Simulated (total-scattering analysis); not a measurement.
# Liquid Al₂O₃: neighbours and angles

70 atoms of liquid Al₂O₃ at 2500 K were simulated by ab initio molecular dynamics, DFT, PBE, plane waves, PAW, Langevin thermostat, no spin, fixed volume, run in the unnamed code. The density is 2.99 g/cm³, the mean pressure 6.4 GPa. All curves are averages over 1.2 ps. Such a short run of a small cell gives bond lengths well, but not slow rearrangements or the number of rare bonds. It starts from the last frame of a classical run.

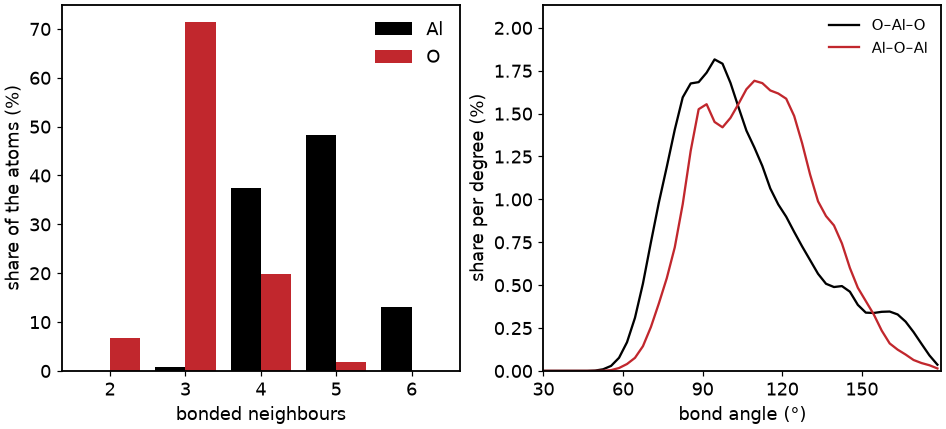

Two atoms count as bonded up to 2.62 Å for Al–O, the first minimum of their pair function; no other pairs are counted. 48 % of the Al atoms have five neighbours (4.75 on average). 71 % of the O atoms have three neighbours (3.17 on average). The O–Al–O angle is most common between 82° and 104°. The Al–O–Al angle is most common between 88° and 124°.

Run time: 68 min on 4 threads of Arm Neoverse V2, shared host (unnamed code, dynamics stopped short of 1177 steps, PBE, Al2O3, 70 atoms, k-mesh 1×1×1, cutoff 420 eV).
